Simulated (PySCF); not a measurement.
Input

```
{"job": {"kind": "epr", "basis": "pcH-1"}, "charge": 0, "multiplicity": 2}
O     -2.536249     2.174096    -0.584655
C     -1.645456     1.416634    -0.710839
Si    -1.241032    -0.397887    -0.406287
O      0.211535    -0.344683     0.297951
Si     1.797636    -0.196153     0.601939
H     -1.148173    -0.907152    -1.773591
H     -2.024435    -1.243927     0.491575
H      2.252122     1.064717     0.021426
H      1.898114    -0.210701     2.058719
H      2.444818    -1.350290    -0.018766
```

Launched as:

```sh
OMP_NUM_THREADS=1 python probes_run.py task.json out
```

Geometry: GFN2-xTB.

Computed with UKS B3LYP, pcH-1 on C H O Si, non-relativistic, mean-field spin-orbit, GIAO (PySCF).

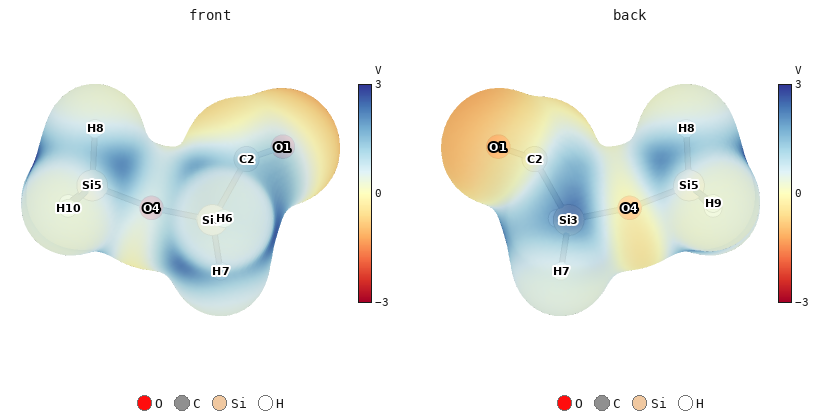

CH5O2Si2 (SMILES O=[C][SiH2]O[SiH3]) (doublet). The molecular electrostatic potential painted on the density surface at 0.004 e/bohr³, seen from the front and from behind; the colour scale runs from red (negative) to blue (positive).

Question: Which sites attract a positive test charge, and which a negative one?

Answer: A positive charge is drawn to the negative regions and a negative charge to the positive ones. The most negative region (about −1.1 V) lies over O1, the most positive (about +2.8 V) over Si5. O1 is a likely acceptor of a hydrogen bond.

Time and hardware: the PySCF run behind this (10 atoms in its input) took 38 s of wall time on one thread of Arm Neoverse V1, with a peak memory of 0.72 GiB. The host was shared with other jobs.
